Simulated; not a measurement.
C3H3F2NO (SMILES NC(=O)/C(F)=C/F)

Input file:

```
crystal:
  periodic: [false, false, false]
  atoms:
    - symbol: C
      position_ang: [-0.161226, -1.420481, 0.403207]
    - symbol: C
      position_ang: [-0.180487, -0.315567, -0.594117]
    - symbol: C
      position_ang: [-1.307764, 0.048580, -1.221564]
    - symbol: F
      position_ang: [0.985511, 0.309215, -0.844518]
    - symbol: F
      position_ang: [-1.327850, 1.031409, -2.109508]
    - symbol: "N"
      position_ang: [1.065701, -1.653684, 0.939501]
    - symbol: O
      position_ang: [-1.173038, -2.040859, 0.690746]
    - symbol: H
      position_ang: [1.875971, -1.111931, 0.668539]
    - symbol: H
      position_ang: [1.155207, -2.392225, 1.626325]
    - symbol: H
      position_ang: [-2.261051, -0.448408, -1.029344]
basis:
  gaussian: {orbitals: def2-SVPD}
output: {forces: true, orbitals: {seedname: orbitals}}
hamiltonian: {xc: pbe0}
```

Run with:

```sh
dft run input.yaml --threads 2 --pin off --max-ram 4350MiB --events-out events.jsonl --progress --plain --runs-dir runs
```

Geometry: r2SCAN-D4/def2-SVP.

Method: isolated molecule in a Gaussian basis; Kohn-Sham density functional theory, functional PBE0.

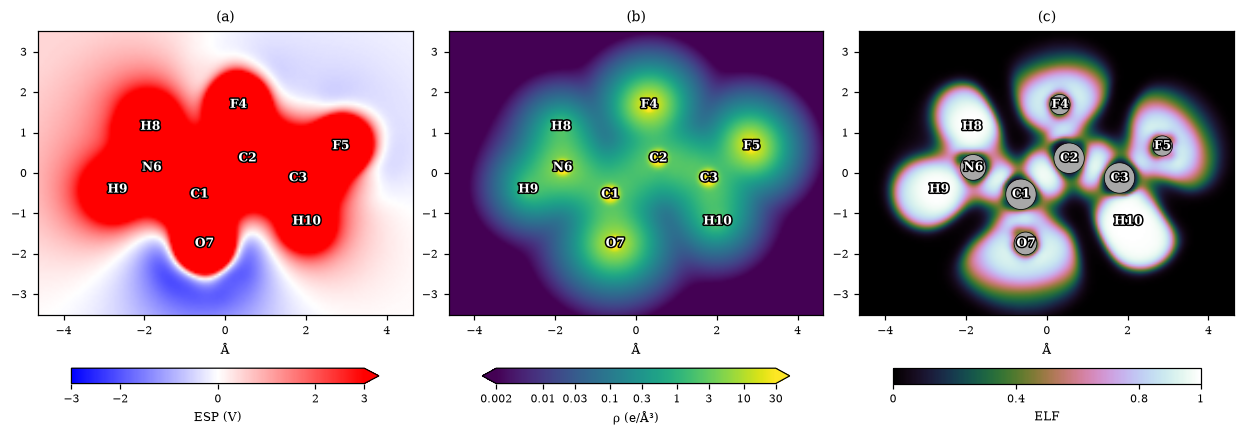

Figure 1. (a) electrostatic potential; (b) total electron density; (c) ELF on the molecular plane. Grey discs cover the atomic cores in the ELF map.

Interpret the plot.

Answer. The section cuts through C, F, N, O and H sites.
C–O (1.22 Å): ρ is about 3.2 e/Å³ halfway; the ELF peaks at about 0.85 between the atoms; a multiple bond.
C–F (1.32 Å): the density is about 2.4 e/Å³ at the midpoint; the ELF peaks at about 0.85 between the atoms, as expected for a shared but strongly polarised pair.
C–C (1.34 Å): ρ at the midpoint is about 2.3 e/Å³; the ELF peaks at about 0.95 between the atoms; a short, multiple covalent bond.
C–N (1.36 Å): the density is about 2.3 e/Å³ at the midpoint; the ELF peaks at about 0.95 between the atoms: a covalent bond.
N–H (1.01 Å): ρ is about 2.9 e/Å³ halfway; the ELF climbs to about 1 towards the hydrogen, as it does in any bond to H: a covalent bond by its length.
The ELF also peaks beside O7, F5 and F4, away from the bonds: lone-pair regions.
In this plane, outside the dense part of the molecule, the potential is most negative (−2.1 V) near O7.

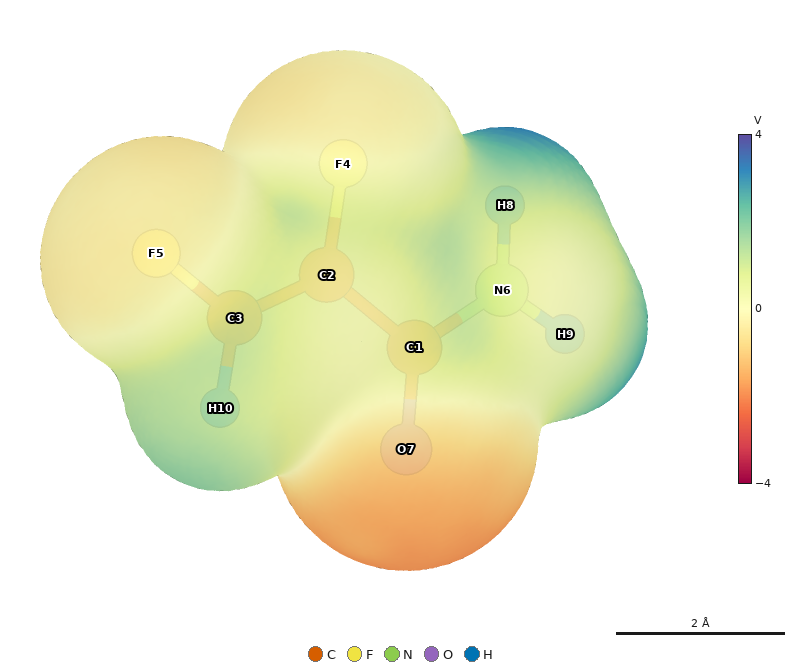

Figure 2. The molecular electrostatic potential painted on the density surface at 0.004 e/bohr³, seen at a tilt; the colour scale runs from red (negative) to blue (positive).

Which sites attract a positive test charge, and which a negative one?

Answer. A positive charge is drawn to the negative regions and a negative charge to the positive ones. The most negative region (about −1.9 V) lies over O7, the most positive (about +3.1 V) over H8 and H9. O7 is a likely acceptor of a hydrogen bond.

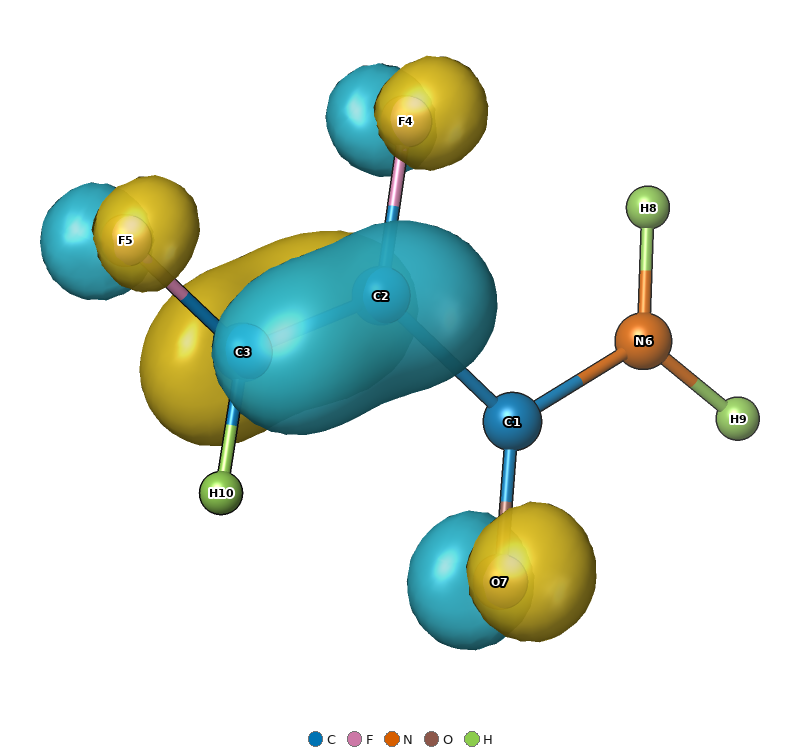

Figure 3. One frontier orbital at ±0.2 Å⁻³ᐟ² (yellow and cyan are the two phases), seen at a tilt.

Which orbital is it: HOMO or LUMO?

Answer. The HOMO, at −7.92 eV. By Hirshfeld shares it lies mainly on C2 (about 30 %), C3 (about 30 %), O7 (about 15 %), F5 (about 10 %) and F4 (about 10 %); it changes sign across the molecular plane (π type); π-bonding across C2–C3; π-antibonding (a node) across C2–F4 and C3–F5.

The run behind this (10 atoms in its input) needed 5.4 s on 2 threads of Intel Xeon at 2.7 GHz. The host was shared, and the program was a development build.
